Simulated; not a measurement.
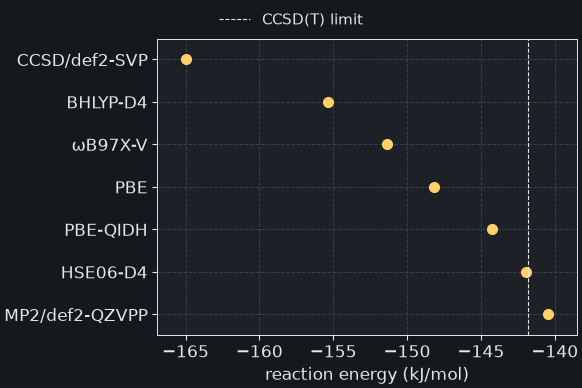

Electronic reaction energy of C₂H₈AlB (C[B](C)[AlH2]) + HF (F) → CH₅AlBF (C[B](F)[AlH2]) + CH₄ (C) (SMILES in brackets) at several levels (functionals in def2-TZVPP unless a basis is named), isolated molecules at PBE0-D4 triple-zeta geometries, minima by their frequencies, no zero-point or thermal terms. The line is frozen-core CCSD(T) at the basis limit (MP2 extrapolated from triple and quadruple zeta, plus CCSD(T) less MP2 in a smaller set). PBE-QIDH holds a correlation term that converges slowly with the basis, so part of the distance to the limit is basis error. No dispersion term is added to PBE and PBE-QIDH. The distance of CCSD/def2-SVP and MP2/def2-QZVPP to the limit includes basis error. The limit lies 4.7 kJ/mol from CCSD(T)/def2-TZVPP, so the line itself is uncertain by a part of that.

Q: Which level comes closest to the line (CCSD(T) limit), and which misses most?

A: Closest HSE06-D4 (−142.0 kJ/mol), against −141.8 kJ/mol; farthest CCSD/def2-SVP (−164.9 kJ/mol).

Q: Give the values.

A:
```
         level  kJ/mol  less CCSD(T) limit
 CCSD/def2-SVP  −164.9               −23.1
      BHLYP-D4  −155.3               −13.5
       ωB97X-V  −151.4                −9.6
           PBE  −148.2                −6.4
      PBE-QIDH  −144.3                −2.5
      HSE06-D4  −142.0                −0.2
MP2/def2-QZVPP  −140.5                 1.3
 CCSD(T) limit  −141.8                 0.0
```
